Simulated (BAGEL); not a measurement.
**ROHF/def2-SVP (density fitting with qzvpp-jkfit) run of C2H3ClNSi (SMILES N#C[SiH]CCl)**

Aim: the energy change on altering one bond length of C2H3ClNSi at ROHF/def2-SVP (density fitting with qzvpp-jkfit), from 2 runs. 

Program for the calculation: BAGEL 1.2.2.

30 further runs of the same task are left out: 30 set aside as unsound or not needed.

## (1) The structure to begin with

The species is C2H3ClNSi (8 atoms), meant as a doublet with charge 0. SMILES: `N#C[SiH]CCl`. The coordinates come from a GFN2-xTB relaxation. This is one conformer, not always the lowest.

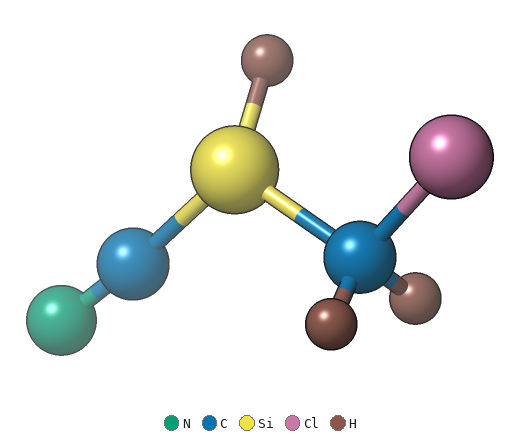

The structure, seen from a chosen angle (nitrogen teal, carbon blue, silicon yellow, chlorine pink, hydrogen brown).

## (2) A single-point energy at ROHF/def2-SVP (density fitting with qzvpp-jkfit)

hf.json reads:

```json
{ "bagel": [

{
  "title": "molecule",
  "basis": "svp",
  "df_basis": "qzvpp-jkfit",
  "angstrom": true,
  "geometry": [
    { "atom": "N", "xyz": [    1.922990,   -1.692910,    1.779690 ] },
    { "atom": "C", "xyz": [    1.292430,   -0.849120,    1.309470 ] },
    { "atom": "Si", "xyz": [    0.463450,    0.572620,    0.504110 ] },
    { "atom": "C", "xyz": [   -0.639330,    0.020170,   -0.946490 ] },
    { "atom": "Cl", "xyz": [   -1.366650,    1.489440,   -1.676580 ] },
    { "atom": "H", "xyz": [   -0.106860,    1.568220,    1.389650 ] },
    { "atom": "H", "xyz": [   -0.098880,   -0.497430,   -1.735830 ] },
    { "atom": "H", "xyz": [   -1.467140,   -0.610980,   -0.624020 ] }
  ]
},
{ "title": "rohf", "nopen": 1 },
{ "title": "print", "file": "orbitals.molden", "orbitals": true }

]}
```

Launch:

```sh
$ BAGEL_NUM_THREADS=1 BAGEL hf.json > hf.out
```

Standard output:

```text
* using 1 threads per process

  ===============================================================
  ===============================================================

  *** Geometry ***

  { "atom" : "N", "xyz" : [      3.633924,     -3.199136,      3.363127 ] },
  { "atom" : "C", "xyz" : [      2.442339,     -1.604604,      2.474540 ] },
  { "atom" : "Si", "xyz" : [      0.875794,      1.082095,      0.952630 ] },
  { "atom" : "C", "xyz" : [     -1.208159,      0.038116,     -1.788607 ] },
  { "atom" : "Cl", "xyz" : [     -2.582594,      2.814634,     -3.168277 ] },
  { "atom" : "H", "xyz" : [     -0.201936,      2.963506,      2.626058 ] },
  { "atom" : "H", "xyz" : [     -0.186856,     -0.940006,     -3.280243 ] },
  { "atom" : "H", "xyz" : [     -2.772493,     -1.154585,     -1.179227 ] },

  Number of auxiliary basis functions:      537

  Since a DF basis is specified, we compute 2- and 3-index integrals:
    o Being stored without compression. Storage requirement is 0.037 GB

  Number of basis functions:       93
  Number of electrons      :       53

    * METHOD: MOLECULE                             0.28

  *** Open-shell HF ***

  === Nuclear Repulsion ===
   225.2110681707

      * DIIS with orbital gradients will be used.

  === ROHF iteration (svp) ===
      0       -879.74994586          0.03088323           0.24
      1       -879.85360787          0.02866694           0.24
      2       -879.87907061          0.02582258           0.24
      3       -879.97677645          0.00210362           0.24
      4       -879.97855254          0.00087480           0.24
      5       -879.97911984          0.00030273           0.24
      6       -879.97926760          0.00008906           0.24
      7       -879.97931595          0.00002366           0.25
      8       -879.97932917          0.00001031           0.23
      9       -879.97933068          0.00000555           0.24
     10       -879.97933129          0.00000308           0.24
     11       -879.97933124          0.00000151           0.23
     12       -879.97933130          0.00000076           0.23
     13       -879.97933130          0.00000029           0.23
     14       -879.97933131          0.00000012           0.23
     15       -879.97933131          0.00000005           0.23
     16       -879.97933131          0.00000002           0.23
     17       -879.97933132          0.00000001           0.23
     18       -879.97933132          0.00000001           0.23
    * SCF iteration converged.

    * S^2 (ROHF) is 0.7500

    * Permanent dipole moment:
           (    0.592214,    -0.322628,     0.325809) a.u.

    * METHOD: ROHF                                 4.73

    * METHOD: PRINT                                0.01

  ===============================================================
```

Wall time 5.4 s (1 thread of Arm Neoverse V2, shared host); peak memory 0.15 GiB.

## (3) The distorted shape, same level

calc.json reads:

```json
{ "bagel" : [

{
  "title" : "molecule",
  "basis" : "svp",
  "df_basis" : "qzvpp-jkfit",
  "angstrom" : "true",
  "geometry" : [
    { "atom" : "N", "xyz" : [    1.652777,   -1.434121,    2.174343 ] },
    { "atom" : "C", "xyz" : [    1.022217,   -0.590331,    1.704123 ] },
    { "atom" : "Si", "xyz" : [    0.193237,    0.831409,    0.898763 ] },
    { "atom" : "C", "xyz" : [   -0.909543,    0.278959,   -0.551837 ] },
    { "atom" : "Cl", "xyz" : [   -1.636863,    1.748229,   -1.281927 ] },
    { "atom" : "H", "xyz" : [   -0.377073,    1.827009,    1.784303 ] },
    { "atom" : "H", "xyz" : [   -0.098880,   -0.497430,   -1.735830 ] },
    { "atom" : "H", "xyz" : [   -1.737353,   -0.352191,   -0.229367 ] }
  ]
},
{
  "title" : "rohf",
  "nopen" : 1
},
{
  "title" : "print",
  "file" : "orbitals.molden",
  "orbitals" : "true"
}

]}
```

Launch:

```sh
$ BAGEL_NUM_THREADS=1 BAGEL calc.json > calc.out
```

Standard output:

```text
* using 1 threads per process

  ===============================================================
  ===============================================================

  *** Geometry ***

  { "atom" : "N", "xyz" : [      3.123296,     -2.710096,      4.108913 ] },
  { "atom" : "C", "xyz" : [      1.931710,     -1.115564,      3.220326 ] },
  { "atom" : "Si", "xyz" : [      0.365165,      1.571135,      1.698416 ] },
  { "atom" : "C", "xyz" : [     -1.718787,      0.527156,     -1.042821 ] },
  { "atom" : "Cl", "xyz" : [     -3.093223,      3.303674,     -2.422491 ] },
  { "atom" : "H", "xyz" : [     -0.712565,      3.452547,      3.371844 ] },
  { "atom" : "H", "xyz" : [     -0.186856,     -0.940006,     -3.280243 ] },
  { "atom" : "H", "xyz" : [     -3.283121,     -0.665545,     -0.433441 ] },

  Number of auxiliary basis functions:      537

  Since a DF basis is specified, we compute 2- and 3-index integrals:
    o Being stored without compression. Storage requirement is 0.037 GB

  Number of basis functions:       93
  Number of electrons      :       53

    * METHOD: MOLECULE                             0.27

  *** Open-shell HF ***

  === Nuclear Repulsion ===
   223.0945747228

      * DIIS with orbital gradients will be used.

  === ROHF iteration (svp) ===
      0       -879.66081766          0.03055681           0.22
      1       -879.76453776          0.02888078           0.23
      2       -879.79102189          0.02604559           0.22
      3       -879.89097102          0.00218079           0.23
      4       -879.89298068          0.00093671           0.23
      5       -879.89364191          0.00033200           0.23
      6       -879.89381641          0.00013261           0.23
      7       -879.89387298          0.00006439           0.22
      8       -879.89388269          0.00001705           0.23
      9       -879.89388934          0.00000757           0.23
     10       -879.89388984          0.00000462           0.23
     11       -879.89389029          0.00000237           0.23
     12       -879.89389025          0.00000102           0.23
     13       -879.89389027          0.00000042           0.23
     14       -879.89389027          0.00000018           0.23
     15       -879.89389027          0.00000009           0.22
     16       -879.89389028          0.00000004           0.22
     17       -879.89389028          0.00000002           0.23
     18       -879.89389028          0.00000001           0.22
    * SCF iteration converged.

    * S^2 (ROHF) is 0.7500

    * Permanent dipole moment:
           (    0.654437,    -0.437420,     0.265939) a.u.

    * METHOD: ROHF                                 4.55

    * METHOD: PRINT                                0.01

  ===============================================================
```

It took 5.1 s on 1 thread of Arm Neoverse V2, shared host; peak memory 0.14 GiB.

## (4) What came out

Level: ROHF/def2-SVP (density fitting with qzvpp-jkfit).

```
                                                         quantity          value
                                        first shape: total energy  -879.97933 Eh
                                       first shape: dipole moment         1.90 D
                                                first shape: ⟨S²⟩          0.750
                                    distorted shape: total energy  -879.89389 Eh
                                   distorted shape: dipole moment         2.11 D
                                            distorted shape: ⟨S²⟩          0.750
energy change with the C4–H7 bond stretched from 1.088 to 1.632 Å       2.325 eV
```

With the C4–H7 bond stretched from 1.088 to 1.632 Å the energy rises by 2.32 eV (54 kcal/mol). The first shape isn't relaxed at this level, so the change isn't measured from a minimum.
